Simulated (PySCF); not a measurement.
## C2H2F2: frequency calculation

C2H2F2, computed with PBE0/pcSseg-1 displacements along normal modes, gas phase (PySCF 2.14.0).

Some settings of this run were made unusual or wrong on purpose. The input sets isotopic masses.

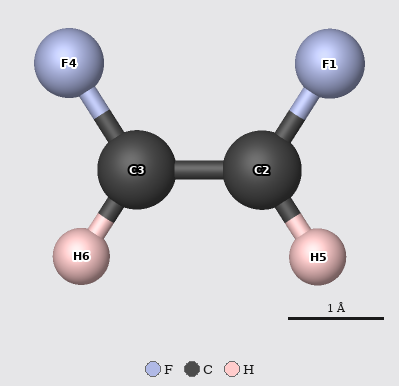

*The input geometry (ball-and-stick view, seen on its broad side; atoms are numbered from 1 in the order of the input).*

Bond lengths as drawn: C–C 1.32 Å, C–F 1.33 Å and C–H 1.09 Å.

Input file:
```
{"job": {"xc": "PBE0", "basis": "pcSseg-1", "grid": 2, "temperatures": [298.15, 700], "conv": 1e-05, "kind": "vib", "mass_numbers": [19, 12, 12, 19, 1, 1]}, "charge": 0, "multiplicity": 1}
F      1.401298     1.013371    -0.167508
C      0.661434    -0.081232     0.004592
C     -0.660200    -0.054605    -0.000732
F     -1.353820     1.068962    -0.178840
H      1.230400    -0.994423     0.149021
H     -1.266623    -0.944110     0.138987
```

The first line tells a small driver script what to run in PySCF; the rest is the geometry in Å.

Hardware: 1 CPU thread, shared host.

Launched with:
```bash
OMP_NUM_THREADS=1 python <driver script> task.json out
```

Log:
```
mode    cm-1    km/mol   phi_rrr   E(+)/cm-1  E(-)/cm-1
  1    233.29     2.52      18.9      42.42      41.59
  2    519.91     0.00       0.3      92.94      92.75
  3    786.92    28.57       0.3     141.69     141.66
  4    791.09    45.05       0.6     144.25     145.27
  5    876.84     0.00       0.0     159.71     159.91
  6   1043.24    63.08    -138.1     184.64     194.40
  7   1180.57   112.64      -0.2     208.83     208.55
  8   1289.86    45.67      88.5     236.04     229.75
  9   1412.84    43.23      -0.0     250.28     250.64
 10   1800.46    52.31    -326.2     312.20     335.19
 11   3246.69     8.69     -18.4     582.38     583.63
 12   3259.00     4.68    1351.3     637.30     540.40
```

What the run reported:

- outcome: converged
- wavenumbers, lowest and highest: 233 and 3259 cm⁻¹
- wall time: 87 s
- peak memory: 0.43 GiB

Some settings of this run were drawn to be unusual or wrong; see conv = 1e-05 and grid = 2. It converged; results that depend on the unusual settings are not reference values.

Hardware: one thread of Intel Xeon Platinum 8488C. The machine was shared with other jobs.
